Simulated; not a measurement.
# ScCl: taking an electron away

The runs use an electronic-structure code, Gaussian basis; unrestricted cation, the program's frozen cores in correlated methods.

Plan: UKS PBE-D4/def2-TZVPP; UKS r2SCAN-D4/def2-TZVPP; UKS PBE0-D4/def2-TZVPP; UKS B3LYP-D4/def2-TZVPP; then −ε(HOMO) from the neutral's earlier runs with LDA (SPW92), PBE-D4, revPBE-D4, BLYP-D4, r2SCAN-D4, B97M-V, PBE0-D4, B3LYP-D4, r2SCANh-D4, r2SCAN0-D4, HSE06-D4, BHLYP-D4, CAM-B3LYP-D4, LC-ωPBE, ωB97X-V, ωB97M-V.

### 1 Structure used throughout

An earlier PBE0-D4/def2-TZVP relaxation fixed the geometry.

SMILES `[Cl][Sc]`, 2 atoms, charge 0, spin multiplicity 1.

Atoms are counted from 1 here; the program's logs count them from 0.

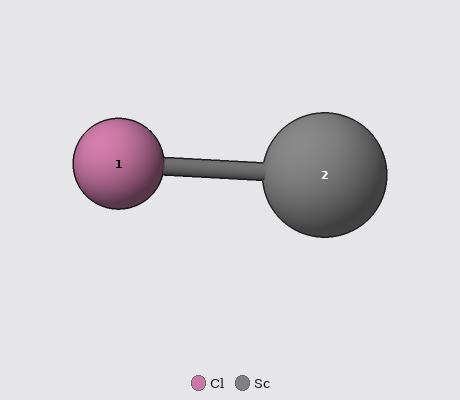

The geometry (chlorine pink, scandium grey); atoms are numbered from 1 in the order of the file.

### 2 Cation, UKS PBE-D4/def2-TZVPP

Contents of in.yaml:

```yaml
crystal:
  periodic: [false, false, false]
  atoms:
    - {symbol: Cl, position_ang: [0.944922, -0.316247, 0.484088]}
    - {symbol: Sc, position_ang: [-0.944922, 0.316247, -0.484088]}
basis:
  gaussian: {orbitals: def2-TZVPP}
total_charge: 1
magnetization: {spin_polarized: true, initial_magnetization: 1}
hamiltonian: {xc: pbe, dispersion: d4}
```

Launch:

```sh
$ dft run in.yaml --threads 2 --pin off --events-out ev --progress --plain --max-ram 20480MiB --backend cpu
```

**Question.** How long does this run take on 2 threads of AMD EPYC 7R13, shared host, and how much memory does it need?

About 11 s, with a peak of 0.26 GiB.
